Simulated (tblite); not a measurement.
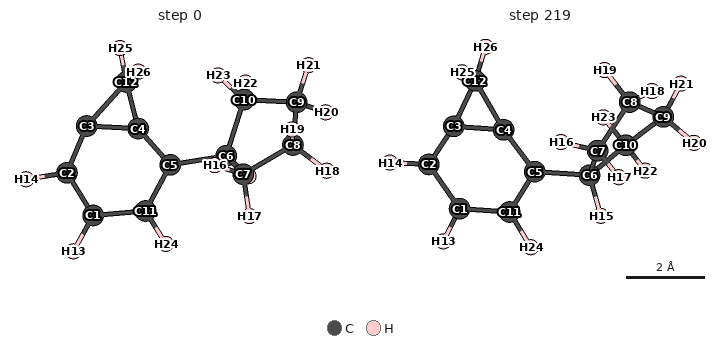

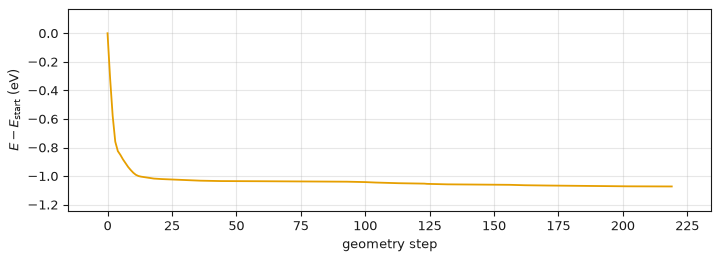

First and last geometry of a relaxation of C12H14, with the history of the run. The picture is a ball-and-stick view, seen at a tilt.

These are results of tblite, GFN2-xTB geometry optimisation, gas phase, not measurements. 

Question: What do the curves and the structures tell?

Answer: It converged. The largest move after the best rigid fit is that of H22, 2.53 Å. By element the largest moves are H 2.53 Å, C 1.67 Å. Some distances before and after: C4–C12 1.363 → 1.490 Å, C3–C12 1.543 → 1.489 Å, C5–C11 1.380 → 1.414 Å, C3–C4 1.402 → 1.377 Å. Among the angles between lasting bonds that change: C2–C3–C4 104.5° → 124.5°, C5–C4–C12 155.2° → 172.5°, C1–C2–C3 127.6° → 112.5°. Among other motions, torsion angles change about C5–C6 by about 95°. The energy falls by 1.072 eV in 219 geometry steps. The run took 3.2 s on 2 threads of Intel(R) Xeon(R) Platinum 8259CL CPU @ 2.50GHz (shared host).
